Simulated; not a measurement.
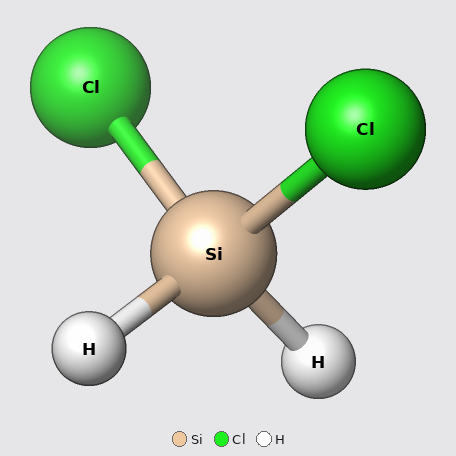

Ball-and-stick drawing of a structure. Every bond is drawn as one stick, whatever its order.

Count the atoms of each element.

Cl2H2Si, 5 atoms: 2 chlorine, 2 hydrogen and 1 silicon.

How many bonds of each kind are drawn?

2 Cl–Si, 2 Si–H. Sticks follow a distance rule.

What is the point group of this geometry?

C2v.

How many atoms are distinct by symmetry?

3: 1 Si, 2 Cl, 2 H.

The parts below concern this one geometry. Atoms keep their numbers from picture to picture. Computed geometry: PBE0-D4/def2-TZVP optimisation.

## Shape

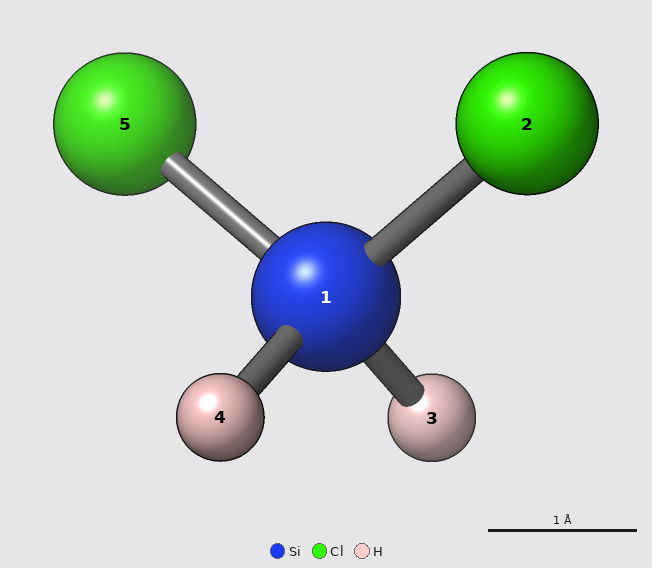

Numbered structure.

Give these bond angles: Cl2–Si1–Cl5, H3–Si1–H4, Cl2–Si1–H3.

```
      angle  degrees
Cl2–Si1–Cl5    110.1
  H3–Si1–H4    112.8
 Cl2–Si1–H3    108.5
```

## Vibrations

Harmonic vibrations computed with RKS PBE0-D4/def2-TZVP at a stationary point of the same level.

How many vibrational modes are there, and where do they lie?

9 modes: 185, 529, 592, 593, 706, 870, 950, 2269, 2283 cm⁻¹.

## Dipole moment

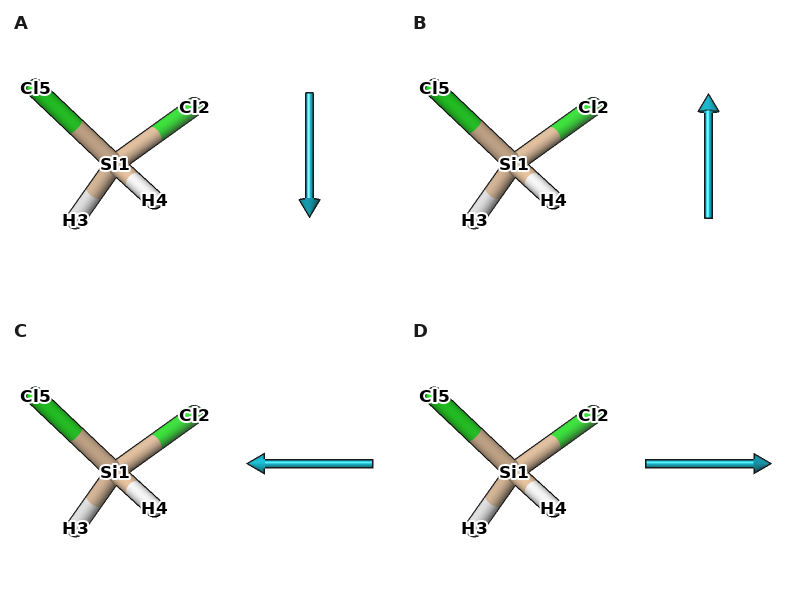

The same molecule four times, each with an arrow. Level of theory: RKS PBE0-D4/def2-TZVP.

Which arrow points along the dipole moment, from the negative to the positive end?

A. The dipole moment is 1.15 D; it points from the side of Cl2, Cl5 to the side of H3, H4 (the outermost atoms at the two ends).

## Electronic properties

Properties computed with RKS PBE0-D4/def2-TZVPP.

Computed properties:

- HOMO energy (Kohn–Sham orbital): −9.10 eV
- LUMO energy (Kohn–Sham orbital): 0.05 eV
- HOMO–LUMO gap: 9.15 eV

Wall-clock times with 5 atoms in the input: PBE0-D4/def2-TZVPP, 1.3 s; PBE0-D4/def2-TZVP relaxation, 6.5 s; PBE0-D4/def2-TZVP vibrational analysis, 29 s. They ran on 4 threads of Intel Xeon at 2.7 GHz. Launch command: `dft run in.yaml --threads 4 --pin off --events-out ev --progress --plain --max-ram 9574MiB`. This isn't a like-for-like benchmark. The hosts were shared, so the times are rough. The program was a development build.
